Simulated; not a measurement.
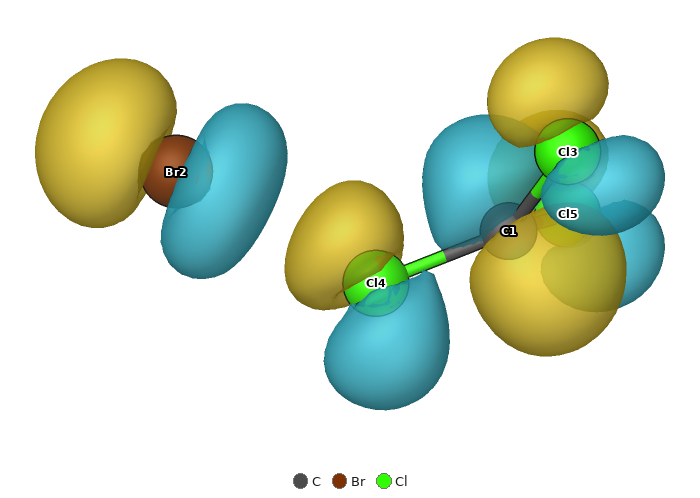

Figure 1: CBrCl$_{3}$. One frontier orbital at ±0.1 Å⁻³ᐟ² (yellow and cyan are the two phases), seen from one side.

Geometry: r2SCAN-D4/def2-SVP.

The calculation used isolated molecule in a Gaussian basis; Kohn-Sham density functional theory, functional PBE0.

The calculation's input:

```
crystal:
  periodic: [false, false, false]
  atoms:
    - {symbol: C, position_ang: [-0.303718, 0.068762, 0.460774]}
    - {symbol: Br, position_ang: [-0.265283, -1.054683, -3.262652]}
    - {symbol: Cl, position_ang: [0.917888, -0.757704, 1.313263]}
    - {symbol: Cl, position_ang: [-0.060958, 0.489879, -1.114094]}
    - {symbol: Cl, position_ang: [-1.890230, -0.047803, 1.070228]}
basis:
  gaussian: {orbitals: def2-TZVPD}
hamiltonian: {xc: {name: PBE0}}
output: {forces: true, orbitals: {seedname: orbitals}}
```

Launched as:

```sh
dft run input.yaml --threads 1 --pin off --max-ram 2610MiB --events-out events.jsonl --progress --plain --runs-dir runs
```

### Which orbital is it: HOMO or LUMO?

The LUMO, at −4.35 eV. By Hirshfeld shares it lies mainly on C1 (about 30 %), Br2 (about 25 %), Cl4 (about 20 %), Cl3 (about 10 %) and Cl5 (about 10 %).

The run behind this (5 atoms in its input) took 20 s (wall time) on one thread of Arm Neoverse V2. The host was shared, so the time is rough. The program was a development build.
